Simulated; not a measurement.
## Electronic structure of CHGaO2 in real space

```yaml
atoms:
  - { symbol: C, position_ang: [0.2088, 0.2090, -0.7657] }
  - { symbol: Ga, position_ang: [-0.9400, 1.5272, 0.4264] }
  - { symbol: O, position_ang: [-0.8843, -0.4128, -0.7822] }
  - { symbol: O, position_ang: [1.2600, -0.2821, -1.4173] }
  - { symbol: H, position_ang: [0.9657, -1.1321, -1.8408] }
```

Geometry: PBE-D3(BJ)/def2-SVP.

The calculation used isolated molecule in a Gaussian basis; Kohn-Sham density functional theory, functional PBE0.

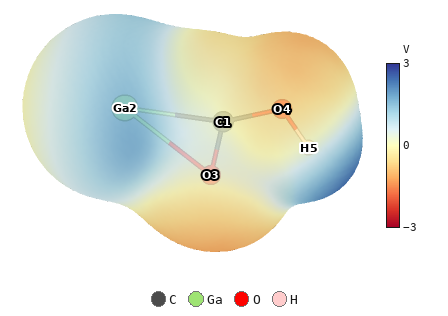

Figure 1. The electrostatic potential painted on the density surface at 0.002 e/bohr³, seen at a tilt; the colour scale runs from red (negative) to blue (positive).

Q: Describe the electrostatic potential map.

A: The most negative region (about −1.3 V) lies over O3, the most positive (about +2.4 V) over H5. O3 is a likely acceptor of a hydrogen bond.

Q: What dipole moment does the calculation give?

A: Its dipole moment is 0.45 D.

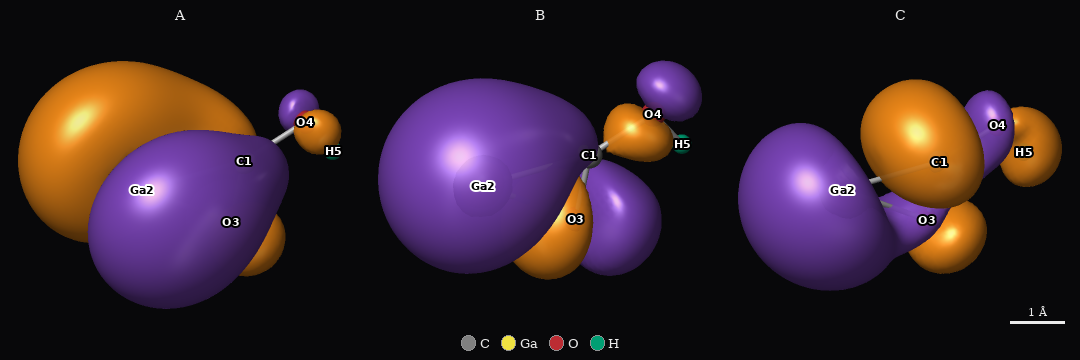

Figure 2. Three frontier orbitals at ±0.08 Å⁻³ᐟ² (orange and purple are the two phases), in no order.

Q: Which picture is the HOMO−1, the HOMO and the LUMO?

A: B is the HOMO−1 (−8.12 eV). By Hirshfeld shares it lies mainly on Ga2 (about 45 %), O3 (about 40 %) and C1 (about 5 %); it is symmetric in the molecular plane (an in-plane orbital: σ, lone-pair or in-plane π type). C is the HOMO (−6.63 eV). Its weight (Hirshfeld) is mainly on Ga2 (about 45 %), C1 (about 35 %) and O3 (about 10 %); it is symmetric in the molecular plane (an in-plane orbital: σ, lone-pair or in-plane π type). A is the LUMO (−1.79 eV). By Hirshfeld shares it lies mainly on Ga2 (about 80 %), C1 (about 10 %) and O3 (about 10 %); it changes sign across the molecular plane (π type); π-antibonding (a node) across C1–O3.

Q: What is the HOMO–LUMO gap?

A: 4.84 eV between the orbital energies.

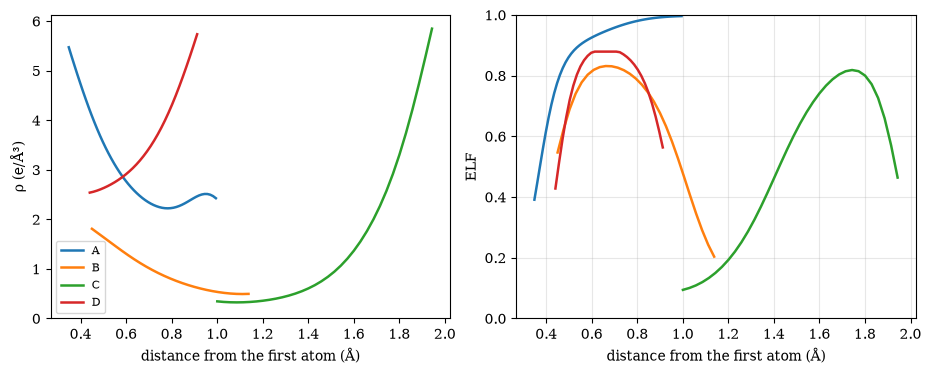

Figure 3. Total electron density and ELF along straight lines between neighbouring atoms. The curves leave out the atomic cores.

Q: Which curve belongs to which contact (C–Ga, C–O, Ga–O and O–H)? The first atom named is at distance zero.

A: Curve A: O–H (0.99 Å): the density is about 3.6 e/Å³ at the midpoint; the ELF climbs to about 1 towards the hydrogen, as it does in any bond to H (an ordinary covalent bond to hydrogen). Curve B: C–Ga (2.12 Å): the density is about 0.5 e/Å³ at the midpoint; the ELF peaks at about 0.85 in the valence shell of C, 0.7 Å from its nucleus, and is about 0.35 at the midpoint. Curve C: Ga–O (2.29 Å): ρ is about 0.33 e/Å³ halfway; the ELF is about 0.15 at the midpoint. Curve D: C–O (1.26 Å): ρ is about 3 e/Å³ halfway; the ELF peaks at about 0.90 between the atoms, as expected for a short, strongly polar bond.

Time and hardware: the run behind this (5 atoms in its input) took 15 s on one thread of Intel Xeon at 2.5 GHz (Skylake/Cascade Lake). Launch command: `dft run input.yaml --threads 1 --pin off --max-ram 2610MiB --events-out events.jsonl --progress --plain --runs-dir runs`. The host was shared with other jobs. The program was a development build.
